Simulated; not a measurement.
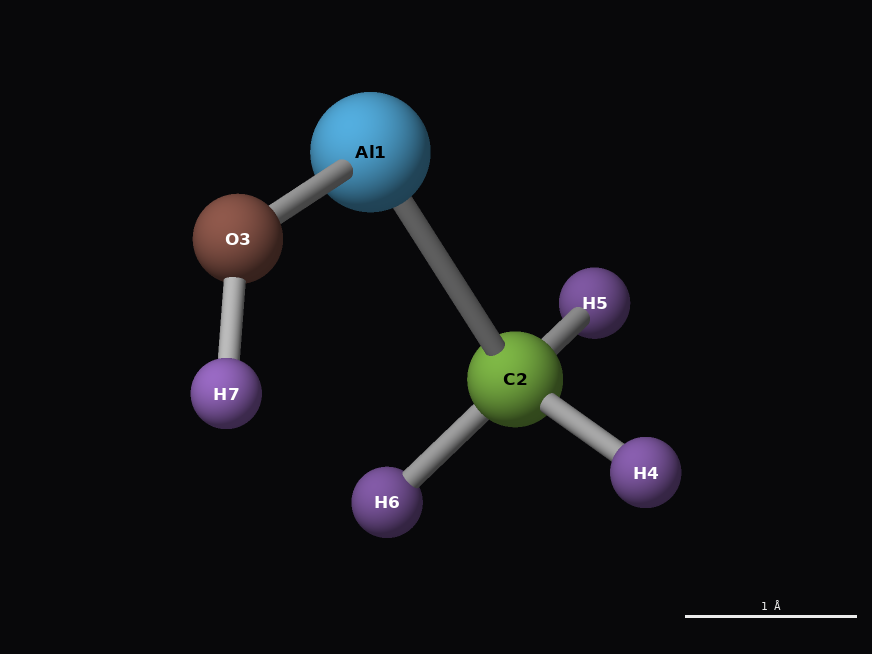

The atoms are numbered. Charge 0, doublet. The computed structure is the end point of a PBE0-D4/def2-TZVP optimisation.

Give the bond lengths.

| bond | length (Å) |
| --- | --- |
| Al1–C2 | 1.973 |
| Al1–O3 | 1.704 |
| C2–H4 | 1.095 |
| C2–H5 | 1.091 |
| C2–H6 | 1.095 |
| O3–H7 | 0.957 |

Run time: the PBE0-D4/def2-TZVP relaxation behind this (7 atoms in its input) took 14 s of wall time on 4 threads of AMD EPYC 7R13. The host was shared with other jobs. The program was a development build.
